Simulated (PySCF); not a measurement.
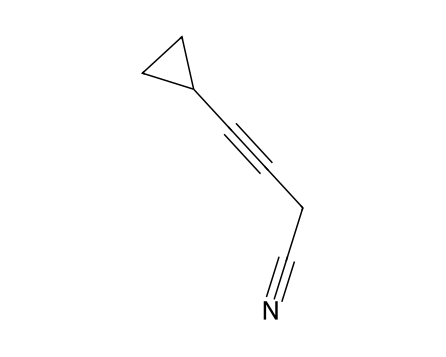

Write the SMILES.

N#CCC#CC1CC1

Give the formula, hydrogens included.

C7H7N.

An optimisation with GFN2-xTB gave a structure of which point group?

Cs.

The parts below concern this one geometry. Atoms keep their numbers from picture to picture. The geometry was computed by an optimisation with GFN2-xTB. No frequency run is at hand to confirm it as a minimum.

Geometry

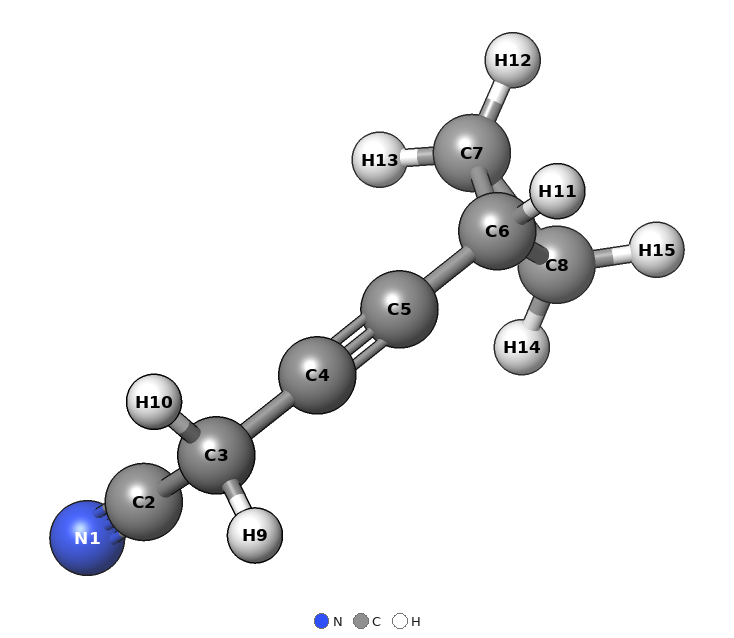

Atoms carry their numbers in the input. No frequency run is at hand to confirm it as a minimum.

Estimate the angles N1–C2–C3, C2–C3–C4, C2–C3–H9, C3–C4–C5, C4–C3–H9, C5–C6–H11, C6–C7–C8, C6–C7–H12, C7–C6–C8, C7–C6–H11, C8–C7–H12, C8–C7–H13.

```json
{"angle": "N1–C2–C3", "degrees": "179.2"}
{"angle": "C2–C3–C4", "degrees": "109.4"}
{"angle": "C2–C3–H9", "degrees": "108.9"}
{"angle": "C3–C4–C5", "degrees": "178.8"}
{"angle": "C4–C3–H9", "degrees": "110.4"}
{"angle": "C5–C6–H11", "degrees": "113.8"}
{"angle": "C6–C7–C8", "degrees": "60.3"}
{"angle": "C6–C7–H12", "degrees": "117.8"}
{"angle": "C7–C6–C8", "degrees": "59.4"}
{"angle": "C7–C6–H11", "degrees": "117.7"}
{"angle": "C8–C7–H12", "degrees": "118.8"}
{"angle": "C8–C7–H13", "degrees": "118.0"}
```

Electronic properties

No frequency run is at hand to confirm it as a minimum. Level of theory: B3LYP/pcJ-1, gas phase (PySCF 2.14.0).

Give the dipole moment at this level.

3.88 D.

Estimate the LUMO energy (Kohn–Sham orbital).

0.12 eV.

What is the HOMO energy (Kohn–Sham orbital)?

−7.15 eV.

Quadrupole coupling

No frequency run is at hand to confirm it as a minimum. Electric field gradients from the ground-state density, B3LYP/pcJ-1 (PySCF 2.14.0), non-relativistic apart from any core potentials.

Give the largest field-gradient component, the quadrupole coupling constant and the asymmetry for 14N at N1 (Q = 20.44 mb).

```json
{"atom": "N1", "V_zz (a.u.)": "−0.971", "e²qQ/h (MHz)": "−4.66", "η": "0.01"}
```

Spin–spin coupling

No frequency run is at hand to confirm it as a minimum. Level of theory: B3LYP/pcJ-1 indirect spin-spin coupling, non-relativistic, gas phase (PySCF 2.14.0). Isotopes: 13C, 1H, 15N.

Give the spin–spin coupling constants of these pairs, with the number of bonds between them: N1/C2, N1/C3, N1/H9, N1/H10, N1/C4.

```
   pair  bonds apart  J (Hz)
 N1, C2            1   −21.3
 N1, C3            2     2.9
 N1, H9            3    −1.5
N1, H10            3    −1.5
 N1, C4            3    −0.9
```

Cost: the B3LYP/pcJ-1 indirect spin-spin coupling run behind this (15 atoms in its input) took 81 s (wall time) on one thread of Arm Neoverse V2, with a peak memory of 1.1 GiB. The host was shared with other jobs.
